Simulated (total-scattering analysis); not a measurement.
# The fcc solid solution Cu₀.₅₃Ni₀.₄₇ from 100 to 2250 K: peaks of G(r) and thermal motion

500 atoms of the fcc solid solution Cu₀.₅₃Ni₀.₄₇ were heated step by step at zero pressure. The method: classical molecular dynamics, EAM Cu-Ni potential (Onat and Durukanoglu, J. Phys.: Condens. Matter 26, 035404 (2014)). On the left stands the X-ray G(r) at four temperatures, each an average over 5.2 ps, on the right the mean square displacement along one direction.

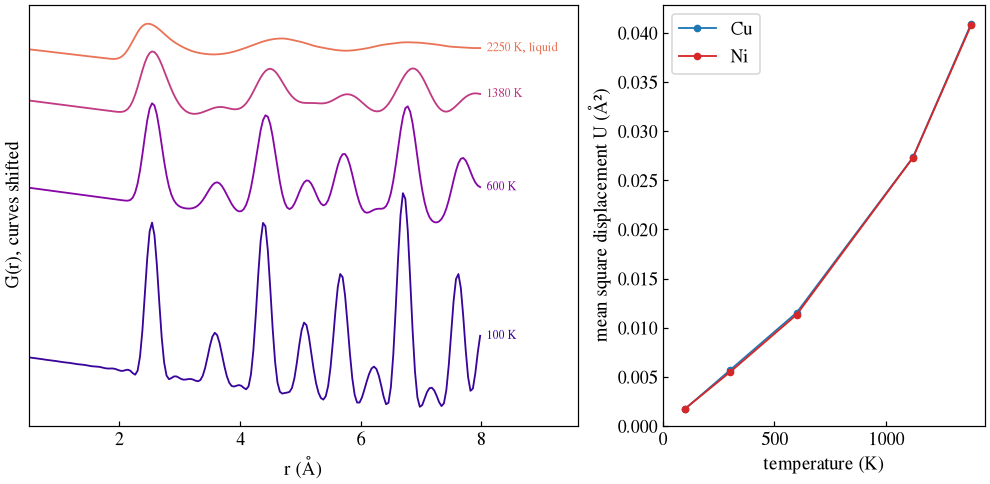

The peaks of G(r) are the distances between atoms; small ripples between them can come from the limited range of Q. Heating makes them wider and lower, since every atom swings further: U of Cu grows from 0.0056 Å² at 300 K to 0.041 Å² at 1380 K. Over that range T rises 4.6-fold and U between 7.2-fold (Cu) and 7.5-fold (Ni), more than in proportion, since the vibrations aren't quite harmonic. The motion is classical, so U goes to zero with the temperature; real atoms keep their zero-point motion. The crystal still holds at 1380 K, and the run at 2250 K is liquid. A periodic crystal has no surface where melting could begin and overheats, so these runs only say that the potential's melting point lies below 2250 K.

Unless a measurement is named, the values are calculated.

Run time: 20 s on 1 thread of AMD EPYC 9R45 (Zen 5), shared host (LAMMPS, dynamics of 29416 steps in all, Cu53Ni47, 500 atoms).
